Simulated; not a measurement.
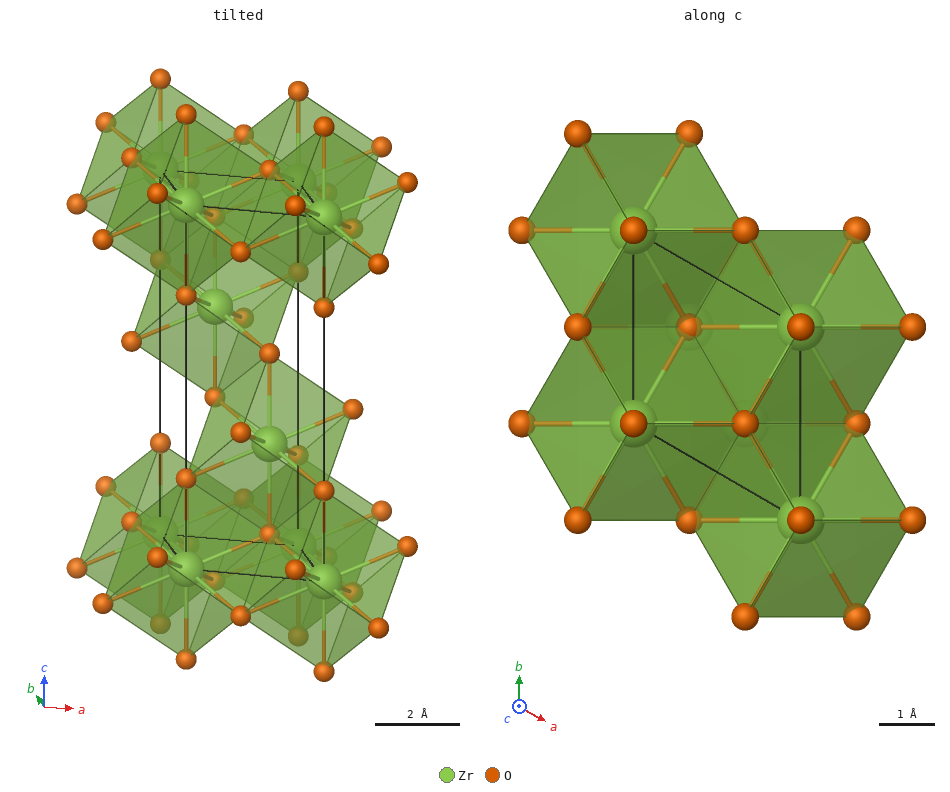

Polyhedral model, viewed slightly off an axis and along the c axis. The parallelepiped is the conventional unit cell. Some atoms of the next cells are drawn as well.

ZrO2, space group R-3m (No. 166), a = 3.53 Å, b = 3.53 Å, c = 9.04 Å, α = 90.00°, β = 90.00°, γ = 120.00°.

Run with an electronic-structure code, DFT, r2SCAN, plane waves, PAW and these settings: an energy cutoff of 500 eV, k-points about 0.27 Å⁻¹ apart, no spin polarisation.

Q: What is the band gap, if any?

A: An insulator at this level, with a gap of 3.94 eV, indirect; the smallest direct gap is 4.36 eV.

Q: What pressure does the calculation give for this cell?

A: The computed pressure is 4.4 GPa (compressed: it would expand).

The initial geometry was a structure type filled with these elements by a generator (whether the compound takes this form wasn't checked). The cell was then strained or its atoms displaced on purpose. It was the input of a calculation with the program.

At this level of theory the cell isn't at rest (compressed, at 4 GPa), so its distances can differ from those at equilibrium, the more so the softer the solid.

Timing: the r2SCAN single point behind this (3 atoms in its input) took 2.1 s of wall time on 2 threads of AMD EPYC 7R13 (Zen 3), with a peak memory of 0.64 GiB. The command was `dft run input.yaml --threads 2 --pin off --max-ram 20275MiB --backend cpu --events-out ev --progress --plain --runs-dir out`. The host was shared with other jobs. The program was a development build.
